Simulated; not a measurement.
# SiAg2As2: a trial structure relaxed, part 2 of 3

Where does this trial cell of SiAg2As2 go when cell and atoms are let free?

DFT PBE, scalar-relativistic, plane waves, PAW.

## 3. A loose first relaxation

The input, input.yaml:

```yaml
crystal:
  lattice:
    - [3.84018769, 0.0, 0.0]
    - [-1.92009384, 3.32570009, 0.0]
    - [0.0, 0.0, 8.44628447]
  atoms:
    - { symbol: Si, position: [0.0, 0.0, 0.0] }
    - { symbol: Ag, position: [0.0, 0.0, 0.2983583] }
    - { symbol: Ag, position: [0.0, 0.0, 0.7016417] }
    - { symbol: As, position: [0.33333333, 0.66666667, 0.0] }
    - { symbol: As, position: [0.66666667, 0.33333333, 0.0] }
basis:
  ecutwfc: 420
kpoints:
  mp_grid: { grid: [6, 6, 2] }
hamiltonian:
  xc: pbe
scf:
  occupations: { method: gaussian, width: 0.1 }
  lower_state_search: "off"
output:
  forces: true
  stress: true
  eigenvalues: true
relax:
  adjacent_minimum: "off"
  f_tol: 0.04
  max_steps: 70
  cell: { stress_tol: 0.4 }
```

Started as:

```bash
dft run input.yaml --threads 1 --pin off --max-ram 2048MiB --backend cpu --events-out ev --progress --plain --runs-dir out
```

Log:

```text
Warning: RAYON_NUM_THREADS=1 ignored (pool sized by the plan → 1); use --threads N
Engine: dft, x86_64-unknown-linux-gnu
Pseudopotentials: kind: paw
Pseudopotential: Si, paw, valence charge 4, recommended cutoff 420 eV (normal), Si.paw
Pseudopotential: Ag, paw, valence charge 19, recommended cutoff 420 eV (normal), Ag.paw
Pseudopotential: As, paw, valence charge 15, recommended cutoff 420 eV (normal), As.paw
Functional definition: PBE
  parameter kappa = 0.804
  parameter beta = 0.06672455060314922
  exchange = pbe_x(kappa = kappa, mu = beta*pi^2/3)
  correlation = pbe_c(beta = beta)
Crystal: 5 atoms, lattice volume = 107.870 Å³
Basis set: ecut = 420 eV, 2093 PW (Γ), exchange–correlation on 54×54×120 points (8 copies of the dense FFT grid, shifted against one another)
Bands: 44, of which v1, the nominal top of the filled ones, is band 36 counted from 1 (35 counted from 0)
Symmetry: 24 space group operations
Space group: P6/mmm (ITA 191), of the structure as read, at distance tolerance 4.8e-5 Å
k-points: 14 of 72
Non-local potential: Si, projectors of the file, l = 0: 2, l = 1: 2, l = 2: 2
Non-local potential: Ag, projectors of the file, l = 0: 3, l = 1: 2, l = 2: 2, l = 3: 1
Non-local potential: As, projectors of the file, l = 0: 2, l = 1: 2, l = 2: 3, l = 3: 1
PAW form: soft (Blöchl's): semilocal exchange-correlation on the pseudo side does not see the compensation charge
PAW one-centre angular grid: Si, 110 points (default); XC on 64 Gauss nodes
PAW one-centre angular grid: Ag, 590 points (default); XC on 64 Gauss nodes
PAW one-centre angular grid: As, 590 points (default); XC on 64 Gauss nodes
Initial density: superposition of atomic densities (neutral atoms: chi_scale 0, normalization atom), corrected by the library's trained network
Initial wavefunctions: pseudopotential atomic-orbital guess
Functional: x = pbe(κ = 0.804, μ = 0.2195149727645171), c = pbe(β = 0.06672455060314922)
SCF iter   1: F=—  HF=-25518.405549 eV  |F-HF|=—  |Δ(HF+E_count)|=         —  Δρ=4.71e-3  dr2=2.72e-2  ethr=1.77e-3  ⟨swp⟩=7.2  Hψ=2574  notcnv=0  defer=4
preconditioner: auto → LDOS  [insulator: Δε(μ)=0.164 eV  Ē_g=9.119 eV  σ=0.100 eV  W_gap=0.75  n_scr=36 (ndim 8)  ℏωp=21.5 eV  f_vac=0.139  D(μ)=2.24/eV (n_scr^D=10)  ε∞_Penn≈6.5  β→1.0]
SCF iter   2: F=—  HF=-25518.404068 eV  |F-HF|=—  |Δ(HF+E_count)|=   1.48e-3  Δρ=3.56e-3  dr2=1.41e-2  ethr=3.78e-5  ⟨swp⟩=2.0  Hψ=1026  notcnv=0  defer=22
SCF iter   3: F=—  HF=-25518.402013 eV  |F-HF|=—  |Δ(HF+E_count)|=   2.06e-3  Δρ=2.04e-3  dr2=4.19e-3  ethr=1.95e-5  ⟨swp⟩=2.0  Hψ=1073  notcnv=0  defer=22
SCF iter   4: F=—  HF=-25518.401067 eV  |F-HF|=—  |Δ(HF+E_count)|=   9.45e-4  Δρ=5.11e-4  dr2=4.73e-4  ethr=5.82e-6  ⟨swp⟩=2.0  Hψ=748  notcnv=0  defer=22
SCF iter   5: F=—  HF=-25518.400996 eV  |F-HF|=—  |Δ(HF+E_count)|=   7.15e-5  Δρ=1.99e-4  dr2=3.74e-5  ethr=6.57e-7  ⟨swp⟩=2.0  Hψ=774  notcnv=0  defer=22
SCF iter   6: F=—  HF=-25518.401042 eV  |F-HF|=—  |Δ(HF+E_count)|=   4.67e-5  Δρ=2.91e-5  dr2=9.49e-7  ethr=5.19e-8  ⟨swp⟩=2.0  Hψ=936  notcnv=0  defer=22
SCF iter   7: F=-25518.401043 eV  HF=-25518.401043 eV  |F-HF|=2.75e-9  |Δ(HF+E_count)|=   6.03e-7  Δρ=4.70e-6  dr2=2.35e-8  ethr=1.39e-10  ⟨swp⟩=8.1  Hψ=3054  notcnv=0
SCF 1 converged in 7 iterations: F = -25518.401043 eV  dr2 = 2.35e-8
relax step   1: F+E_penalty+E_count = -25518.40104298 eV  Δ(F+E_penalty+E_count) = +0.000e0 eV  max|allowed force component| = 9.234e-1 eV/Å  Δτ_max = 0.0000 Å  P = +37.156 GPa  Ω = 107.870 Å³  (7 SCF iters, dr2 threshold 1.00e-7 eV, accepted)
Crystal: 5 atoms, lattice volume = 118.231 Å³
Basis set: ecut = 420 eV, 2345 PW (Γ), exchange–correlation on 54×54×120 points (8 copies of the dense FFT grid, shifted against one another)
Initial density: handed on by an earlier stage of this run
Initial wavefunctions: those handed on with the density
iter 1 solved again at ethr=3.97e-4 eV; its pass at ethr=3.10e-3 eV (dr2=2.86e-1 eV) is discarded
SCF iter   1: F=—  HF=-25521.366867 eV  |F-HF|=—  |Δ(HF+E_count)|=         —  Δρ=8.42e-3  dr2=2.86e-1  ethr=3.97e-4  ⟨swp⟩=1.3  Hψ=3322  notcnv=0
preconditioner: auto → LDOS  [insulator: Δε(μ)=0.133 eV  Ē_g=8.656 eV  σ=0.100 eV  W_gap=0.64  n_scr=36 (ndim 8)  ℏωp=20.5 eV  f_vac=0.152  D(μ)=1.65/eV (n_scr^D=4)  ε∞_Penn≈6.6  β→1.0]
SCF iter   2: F=—  HF=-25521.323076 eV  |F-HF|=—  |Δ(HF+E_count)|=   4.38e-2  Δρ=6.59e-3  dr2=7.17e-2  ethr=3.97e-4  ⟨swp⟩=3.0  Hψ=1016  notcnv=0
SCF iter   3: F=—  HF=-25521.314134 eV  |F-HF|=—  |Δ(HF+E_count)|=   8.94e-3  Δρ=4.01e-3  dr2=2.96e-2  ethr=9.96e-5  ⟨swp⟩=2.0  Hψ=1269  notcnv=0  defer=22
SCF iter   4: F=—  HF=-25521.309044 eV  |F-HF|=—  |Δ(HF+E_count)|=   5.09e-3  Δρ=1.24e-3  dr2=4.25e-3  ethr=4.11e-5  ⟨swp⟩=2.0  Hψ=698  notcnv=0  defer=22
SCF iter   5: F=—  HF=-25521.308399 eV  |F-HF|=—  |Δ(HF+E_count)|=   6.45e-4  Δρ=3.36e-4  dr2=1.40e-4  ethr=5.91e-6  ⟨swp⟩=2.7  Hψ=922  notcnv=0  defer=22
SCF iter   6: F=—  HF=-25521.308389 eV  |F-HF|=—  |Δ(HF+E_count)|=   9.41e-6  Δρ=5.97e-5  dr2=6.40e-6  ethr=1.95e-7  ⟨swp⟩=2.2  Hψ=859  notcnv=0  defer=19
SCF iter   7: F=—  HF=-25521.308394 eV  |F-HF|=—  |Δ(HF+E_count)|=   4.81e-6  Δρ=2.97e-5  dr2=1.76e-6  ethr=8.88e-9  ⟨swp⟩=2.0  Hψ=948  notcnv=0  defer=19
SCF iter   8: F=-25521.308395 eV  HF=-25521.308395 eV  |F-HF|=3.99e-8  |Δ(HF+E_count)|=   2.74e-7  Δρ=7.67e-6  dr2=5.43e-8  ethr=6.94e-10  ⟨swp⟩=9.6  Hψ=2727  notcnv=0
SCF 2 converged in 8 iterations: F = -25521.308395 eV  dr2 = 5.43e-8
relax step   2: F+E_penalty+E_count = -25521.30839459 eV  Δ(F+E_penalty+E_count) = -2.907e0 eV  max|allowed force component| = 5.923e-1 eV/Å  Δτ_max = 0.0402 Å  P = +21.264 GPa  Ω = 118.231 Å³  energy of the carried Pulay correction = -2.814e-3 eV  (8 SCF iters, dr2 threshold 5.00e-7 eV, accepted)
Crystal: 5 atoms, lattice volume = 118.531 Å³
iter 1 solved again at ethr=1.42e-6 eV; its pass at ethr=3.10e-3 eV (dr2=1.02e-3 eV) is discarded
SCF iter   1: F=—  HF=-25521.493941 eV  |F-HF|=—  |Δ(HF+E_count)|=         —  Δρ=5.80e-4  dr2=1.03e-3  ethr=1.42e-6  ⟨swp⟩=3.1  Hψ=2843  notcnv=0
preconditioner: auto → LDOS  [insulator: Δε(μ)=0.112 eV  Ē_g=8.569 eV  σ=0.100 eV  W_gap=0.56  n_scr=36 (ndim 8)  ℏωp=20.5 eV  f_vac=0.163  D(μ)=3.06/eV (n_scr^D=22)  ε∞_Penn≈6.7  β→1.0]
SCF iter   2: F=—  HF=-25521.493852 eV  |F-HF|=—  |Δ(HF+E_count)|=   8.88e-5  Δρ=3.42e-4  dr2=1.21e-4  ethr=1.42e-6  ⟨swp⟩=2.0  Hψ=799  notcnv=0
SCF iter   3: F=—  HF=-25521.493848 eV  |F-HF|=—  |Δ(HF+E_count)|=   4.18e-6  Δρ=1.86e-4  dr2=1.03e-4  ethr=1.68e-7  ⟨swp⟩=2.1  Hψ=1095  notcnv=0
SCF iter   4: F=—  HF=-25521.493833 eV  |F-HF|=—  |Δ(HF+E_count)|=   1.50e-5  Δρ=6.86e-5  dr2=1.35e-5  ethr=1.42e-7  ⟨swp⟩=2.4  Hψ=1004  notcnv=0
SCF iter   5: F=—  HF=-25521.493832 eV  |F-HF|=—  |Δ(HF+E_count)|=   8.41e-7  Δρ=4.06e-5  dr2=1.85e-6  ethr=1.87e-8  ⟨swp⟩=2.0  Hψ=797  notcnv=0
SCF iter   6: F=-25521.493832 eV  HF=-25521.493832 eV  |F-HF|=5.50e-8  |Δ(HF+E_count)|=   1.80e-7  Δρ=6.65e-6  dr2=5.33e-8  ethr=6.94e-10  ⟨swp⟩=5.9  Hψ=2607  notcnv=0
SCF 3 converged in 6 iterations: F = -25521.493832 eV  dr2 = 5.33e-8
relax step   3: F+E_penalty+E_count = -25521.49383190 eV  Δ(F+E_penalty+E_count) = -1.854e-1 eV  max|allowed force component| = 6.010e-1 eV/Å  Δτ_max = 0.0108 Å  P = +20.575 GPa  Ω = 118.531 Å³  energy of the carried Pulay correction = -2.892e-3 eV  (6 SCF iters, dr2 threshold 5.00e-7 eV, accepted)
[... from here on, the SCF cycles and remarks between the steps are left out ...]
relax step   4: F+E_penalty+E_count = -25523.40894737 eV  Δ(F+E_penalty+E_count) = -1.915e0 eV  max|allowed force component| = 5.267e-1 eV/Å  Δτ_max = 0.0539 Å  P = +11.749 GPa  Ω = 127.500 Å³  energy of the carried Pulay correction = -5.123e-3 eV  (8 SCF iters, dr2 threshold 5.00e-7 eV, accepted)
relax step   5: F+E_penalty+E_count = -25524.64403376 eV  Δ(F+E_penalty+E_count) = -1.235e0 eV  max|allowed force component| = 2.608e-1 eV/Å  Δτ_max = 0.0857 Å  P = +5.280 GPa  Ω = 133.993 Å³  energy of the carried Pulay correction = -6.636e-3 eV  (7 SCF iters, dr2 threshold 5.00e-7 eV, accepted)
relax step   6: F+E_penalty+E_count = -25525.01312133 eV  Δ(F+E_penalty+E_count) = -3.691e-1 eV  max|allowed force component| = 9.996e-1 eV/Å  Δτ_max = 0.1009 Å  P = +2.306 GPa  Ω = 135.601 Å³  energy of the carried Pulay correction = -6.998e-3 eV  (7 SCF iters, dr2 threshold 5.00e-7 eV, accepted)
relax step   7: F+E_penalty+E_count = -25525.09744179 eV  Δ(F+E_penalty+E_count) = -8.432e-2 eV  max|allowed force component| = 1.585e-1 eV/Å  Δτ_max = 0.0607 Å  P = +0.871 GPa  Ω = 137.748 Å³  energy of the carried Pulay correction = -7.474e-3 eV  (7 SCF iters, dr2 threshold 5.00e-7 eV, accepted)
relax step   8: F+E_penalty+E_count = -25525.10250405 eV  Δ(F+E_penalty+E_count) = -5.062e-3 eV  max|allowed force component| = 3.658e-2 eV/Å  Δτ_max = 0.0109 Å  P = -0.457 GPa  Ω = 140.672 Å³  energy of the carried Pulay correction = -8.111e-3 eV  (6 SCF iters, dr2 threshold 5.00e-7 eV, accepted)
relax step   9: F+E_penalty+E_count = -25525.10414660 eV  Δ(F+E_penalty+E_count) = -1.643e-3 eV  max|allowed force component| = 1.460e-2 eV/Å  Δτ_max = 0.0016 Å  P = -0.019 GPa  Ω = 139.752 Å³  energy of the carried Pulay correction = -7.912e-3 eV  (4 SCF iters, dr2 threshold 5.00e-7 eV, accepted)
relax step  10: F+E_penalty+E_count = -25525.29516993 eV  Δ(F+E_penalty+E_count) = -1.910e-1 eV  max|allowed force component| = 1.744e-2 eV/Å  Δτ_max = 0.0000 Å  P = +2.135 GPa  Ω = 139.752 Å³  stress off target by 3.11e0 GPa  SCF on the basis re-selected at this cell (its energy is not comparable with the rows above)  (7 SCF iters)
relax step  11: F+E_penalty+E_count = -25525.34667992 eV  Δ(F+E_penalty+E_count) = -5.151e-2 eV  max|allowed force component| = 9.766e-3 eV/Å  Δτ_max = 0.0056 Å  P = +0.792 GPa  Ω = 143.593 Å³  energy of the carried Pulay correction = -7.115e-4 eV  (5 SCF iters, dr2 threshold 5.00e-7 eV, accepted)
relax step  12: F+E_penalty+E_count = -25525.35424537 eV  Δ(F+E_penalty+E_count) = -7.565e-3 eV  max|allowed force component| = 5.985e-5 eV/Å  Δτ_max = 0.0017 Å  P = -0.188 GPa  Ω = 146.852 Å³  energy of the carried Pulay correction = -1.393e-3 eV  (6 SCF iters, dr2 threshold 5.00e-7 eV, accepted)
iter 1 solved again at ethr=1.90e-7 eV; its pass at ethr=3.10e-3 eV (dr2=1.36e-4 eV) is discarded
SCF iter   1: F=—  HF=-25525.355138 eV  |F-HF|=—  |Δ(HF+E_count)|=         —  Δρ=9.56e-5  dr2=1.54e-6  ethr=1.90e-7  ⟨swp⟩=3.6  Hψ=3857  notcnv=0
preconditioner: auto → LDOS  [insulator: Δε(μ)=0.291 eV  Ē_g=7.631 eV  σ=0.100 eV  W_gap=0.63  n_scr=34 (ndim 8)  ℏωp=18.4 eV  f_vac=0.225  D(μ)=2.06/eV (n_scr^D=8)  ε∞_Penn≈6.8  β→1.0]
SCF iter   2: F=—  HF=-25525.355405 eV  |F-HF|=—  |Δ(HF+E_count)|=   2.68e-4  Δρ=3.21e-5  dr2=9.94e-7  ethr=2.14e-9  ⟨swp⟩=2.3  Hψ=1127  notcnv=0
SCF iter   3: F=—  HF=-25525.355404 eV  |F-HF|=—  |Δ(HF+E_count)|=   1.44e-6  Δρ=1.32e-5  dr2=2.07e-7  ethr=1.38e-9  ⟨swp⟩=2.0  Hψ=1122  notcnv=0
SCF iter   4: F=—  HF=-25525.355405 eV  |F-HF|=—  |Δ(HF+E_count)|=   7.82e-7  Δρ=2.15e-6  dr2=5.80e-9  ethr=2.87e-10  ⟨swp⟩=2.4  Hψ=1066  notcnv=0
SCF iter   5: F=-25525.355405 eV  HF=-25525.355405 eV  |F-HF|=5.23e-9  |Δ(HF+E_count)|=   7.90e-8  Δρ=7.29e-7  dr2=9.26e-10  ethr=4.44e-12  ⟨swp⟩=5.8  Hψ=2298  notcnv=0
SCF 13 converged in 5 iterations: F = -25525.355405 eV  dr2 = 9.26e-10
relax step  13: F+E_penalty+E_count = -25525.35540463 eV  Δ(F+E_penalty+E_count) = -1.159e-3 eV  max|allowed force component| = 2.308e-5 eV/Å  Δτ_max = 0.0000 Å  P = -0.199 GPa  Ω = 146.852 Å³  stress off target by 3.26e-1 GPa  SCF on the basis re-selected at this cell (its energy is not comparable with the rows above)  (5 SCF iters)
basis re-selected at this cell: Δ(F+E_penalty+E_count) = -1.159e-3 eV, ΔP = -0.012 GPa vs the last step (what re-selecting the basis moved, of the pressure what is left beyond the Pulay correction that the steps carried, after the strain that the cell walked since its last selection, with what the two solves' SCF thresholds leave and, on support functions, any second-order correction that the steps lacked; it is no measure of the basis error at this ecutwfc). This SCF's stress stands 3.26e-1 GPa from its target on what of the cell is left free (relax.cell.stress_tol is 4.00e-1 GPa) and its largest allowed force component is 2.31e-5 eV/Å (relax.f_tol is 4.00e-2 eV/Å): within both
SCF converged after 5 iterations
Free energy (F): -25525.355405 eV
Harris-Foulkes:  -25525.355405 eV  (|F-HF|=5.23e-9)
Internal energy: -25525.345111 eV  (E = F + TS)
E sigma→0 (E₀):  -25525.350258 eV
Entropy (-TS):   -0.010294 eV (-2.059 meV/atom)
Fermi energy:    6.235991 eV
--- Per-component energies (eV) ---
  E_band       = -1449.242643
  E_kinetic    = 1297.595845
  E_local      = -11801.144465  (includes V_loc(G=0)·N_el)
  E_nonlocal   = -1154.725884
  E_hartree    = 5620.437532
  E_xc         = -579.585355
  E_vxc        = -669.354742  (∫ρ·V_xc dr)
  E_paw        = -11987.024140  (= ΣΔE_a)
  E_vpaw       = -362.492177  (= ΣTr[D̂ρ^β])
  E_aug_tail   = 0.000649  (compensation charges beyond the density's cutoff)
  E_ewald      = -6920.899292
  E_smearing   = -0.010294  (= −TS)
  E_closure    = 0.000000  (closes the sum)
  Σ components = -25525.355405   (vs F -25525.355405, Δ=0.00e0)
--- Forces (eV/Å), atoms counted from 1 ---
  atom   1  Si    -0.00000000     0.00000000     0.00000000
  atom   2  Ag    -0.00000000    -0.00000000     0.00002308
  atom   3  Ag     0.00000000     0.00000000    -0.00002308
  atom   4  As     0.00000000     0.00000000    -0.00000000
  atom   5  As     0.00000000    -0.00000000     0.00000000
  max |Σ_I F_I| component: 4.34e-19 eV/Å
--- Stress (GPa, compression-positive) ---
       -0.325965       0.000000      -0.000000
        0.000000      -0.325965      -0.000000
       -0.000000      -0.000000       0.053740
  P = ⅓ Tr σ = -0.1994 GPa (-1.994 kbar)
--- Band table (eV; the first three rows and the last of 14) ---
  k-point 0: bands = ["-84.9319", "-84.9227", "-48.6354", "-48.5287", "-48.3451", "-48.3451", "-48.3354", "-48.3354", "-29.8971", "-29.8971", "-29.8703", "-29.8703", "-29.8334", "-29.8334", "-29.8309", "-29.8160", "-29.8160", "-29.7945", "-7.4199", "-1.5616", "0.0157", "1.4128", "1.8047", "1.8047", "2.1613", "2.1613", "2.7773", "2.9459", "2.9459", "2.9498", "2.9715", "2.9715", "3.0291", "3.0291", "3.6813", "3.6813", "4.6502", "7.6834", "7.7899", "11.4046", "12.0419", "12.2609", "12.2609", "12.9750"]
  k-point 1: bands = ["-84.9319", "-84.9227", "-48.6352", "-48.5289", "-48.3451", "-48.3451", "-48.3354", "-48.3354", "-29.8971", "-29.8971", "-29.8703", "-29.8703", "-29.8334", "-29.8334", "-29.8309", "-29.8160", "-29.8160", "-29.7945", "-7.4161", "-1.5615", "0.4528", "0.6607", "2.1889", "2.1889", "2.1998", "2.2000", "2.2000", "2.2148", "2.2148", "2.8186", "2.8186", "3.1549", "3.1549", "3.6973", "4.0969", "4.0969", "5.7252", "7.6739", "7.8605", "8.2595", "11.1711", "11.1711", "13.6224", "13.6224"]
  k-point 2: bands = ["-84.9319", "-84.9227", "-48.6354", "-48.5287", "-48.3452", "-48.3451", "-48.3354", "-48.3354", "-29.9016", "-29.8993", "-29.8708", "-29.8657", "-29.8337", "-29.8325", "-29.8268", "-29.8169", "-29.8157", "-29.7958", "-7.1968", "-2.3156", "-0.5577", "1.1649", "1.5638", "1.6870", "2.3935", "2.4870", "2.7172", "2.7690", "2.9171", "2.9381", "2.9510", "2.9923", "3.0956", "3.3701", "4.6669", "4.8078", "5.5601", "7.1357", "7.4332", "11.1947", "11.5914", "11.7131", "11.7372", "12.5344"]
  k-point 13: bands = ["-84.9319", "-84.9227", "-48.6352", "-48.5289", "-48.3452", "-48.3452", "-48.3354", "-48.3354", "-29.9179", "-29.8884", "-29.8884", "-29.8491", "-29.8354", "-29.8248", "-29.8248", "-29.8141", "-29.8077", "-29.8077", "-5.1527", "-5.1527", "-3.0228", "0.9531", "2.1008", "2.1008", "2.7794", "2.7794", "2.8099", "2.8099", "2.8123", "3.0191", "3.0191", "4.5496", "4.7577", "4.7577", "4.8156", "4.8156", "5.3192", "7.4133", "9.6857", "10.1722", "10.1722", "10.8822", "11.2452", "11.2452"]
--- Relaxed structure (11 steps of the walk, 11 accepted, 2 SCFs on fresh bases) ---
  F+E_penalty+E_count = -25525.35540463 eV   max|allowed force component| = 2.308e-5 eV/Å   (the final SCF, on the basis selected at the relaxed cell)
  cell:  # Å, volume = 146.8520 Å³
    - [4.741292419806241, -3.564131161165096e-9, -6.822791305406592e-27]
    - [-2.3706462068164926, 4.106079684104864, 7.86025904506328e-18]
    - [3.7418516315405246e-32, 1.996270921271463e-17, 7.543202097019561]
  atoms:
    - { symbol: Si, position: [-4.5755457664908895e-34, -1.4987361133435056e-34, 5.134575688689798e-21] }
    - { symbol: Ag, position: [5.871369826078192e-19, 1.174273966744566e-18, 0.3233460890875723] }
    - { symbol: Ag, position: [-5.871369826078193e-19, -1.1742739667445666e-18, 0.676653910912428] }
    - { symbol: As, position: [0.33333333333333337, 0.6666666666666667, 5.134575688689733e-21] }
    - { symbol: As, position: [0.6666666666666667, 0.3333333333333333, 5.134575688689685e-21] }
```

Wall time 33 s (1 thread of Intel Xeon 6975P-C (Granite Rapids), shared host); peak memory 0.49 GiB.

Relaxation path:

| step | energy from step 1 (eV/cell) | largest force component (eV/Å) | pressure (GPa) | volume (Å³) |
| --- | --- | --- | --- | --- |
| 1 | 0.0000 | 0.9234 | 37.16 | 107.87 |
| 2 | -2.9074 | 0.5923 | 21.26 | 118.23 |
| 3 | -3.0928 | 0.6010 | 20.57 | 118.53 |
| 4 | -5.0079 | 0.5267 | 11.75 | 127.50 |
| 5 | -6.2430 | 0.2608 | 5.28 | 133.99 |
| 6 | -6.6121 | 0.9996 | 2.31 | 135.60 |
| 7 | -6.6964 | 0.1585 | 0.87 | 137.75 |
| 8 | -6.7015 | 0.0366 | -0.46 | 140.67 |
| 9 | -6.7031 | 0.0146 | -0.02 | 139.75 |
| 10 | -6.8941 | 0.0174 | 2.13 | 139.75 |
| 11 | -6.9456 | 0.0098 | 0.79 | 143.59 |
| 12 | -6.9532 | 0.0001 | -0.19 | 146.85 |
| 13 | -6.9544 | 0.0000 | -0.20 | 146.85 |

Step 1 is the start. Steps 10, 13 each repeat the geometry before them on a plane-wave basis chosen anew, so the energy can jump there without any move.

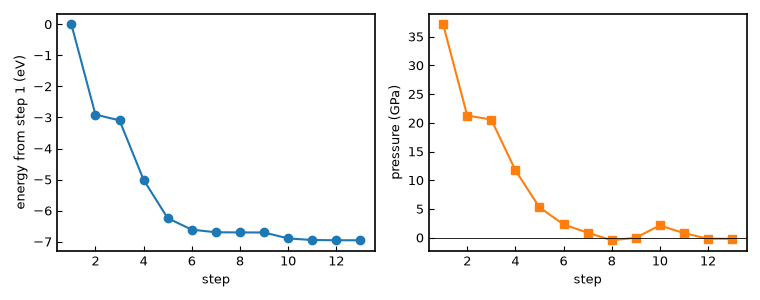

Energy and pressure along the relaxation.

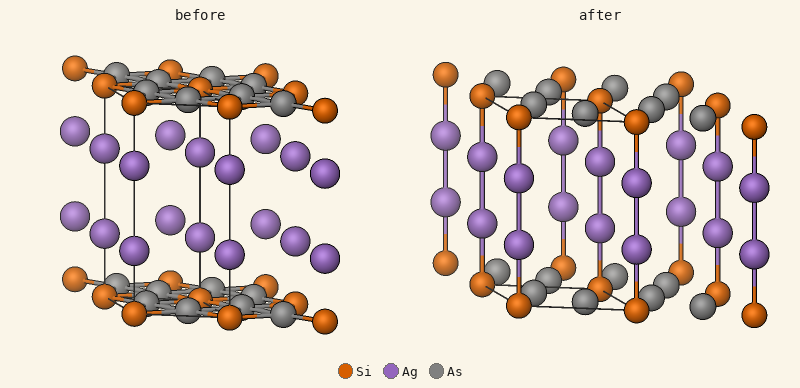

Before and after, at one scale.

|  | before | after | change |
| --- | --- | --- | --- |
| a (Å) | 3.840 | 4.741 | +23.5 % |
| b (Å) | 3.840 | 4.741 | +23.5 % |
| c (Å) | 8.446 | 7.543 | -10.7 % |
| volume (Å³/atom) | 21.57 | 29.37 | +36.1 % |
| shortest distance (Å) | 2.217 | 2.439 | +10.0 % |
| space group (0.01 Å) | P6/mmm | P6/mmm | same |

The run keeps the 24 symmetry operations of the start, so it could not have lowered the symmetry.

[end of part 2 of 3]
